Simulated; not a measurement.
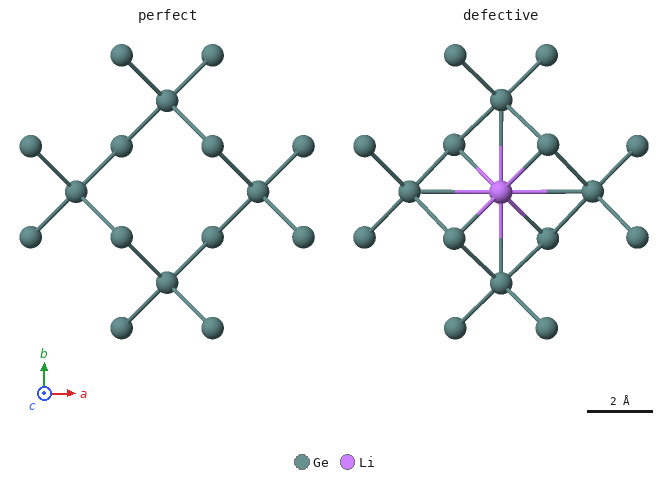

Left: perfect Ge. Right: the same region with one point defect, after relaxing the atoms in a supercell of 64 sites. The picture is a ball-and-stick view of the atoms within 6.0 Å of one point, in a slice 5.0 Å thick across the line of sight, seen along the c axis.

Computed with an electronic-structure code, DFT, HSE06, PAW, plane waves. (plane-wave cutoff 420 eV; k-point mesh 1 × 1 × 1; mesh shifted by (0.25, 0.25, 0.25); collinear spin) Fermi-Dirac smearing of 0.01 eV. The axes drawn are those of the host's conventional cell.

Which defect is it?

An extra lithium atom is put between the host's atoms (an interstitial).

The charge state of the cell is 0.

What does the relaxation do around it?

The Li atom starts with 10 Ge at 2.46 to 2.84 Å around its place and ends with 10 Ge at 2.53 to 2.88 Å. Of the host's atoms, a germanium atom moves furthest from its site, by 0.08 Å.

Time and hardware: the HSE06 relaxation behind this (65 atoms in its input) took 3.1 min of wall time on one NVIDIA GB300 GPU, with 8 threads of Arm Neoverse V2. The machine was shared with other jobs. The program was a development build.
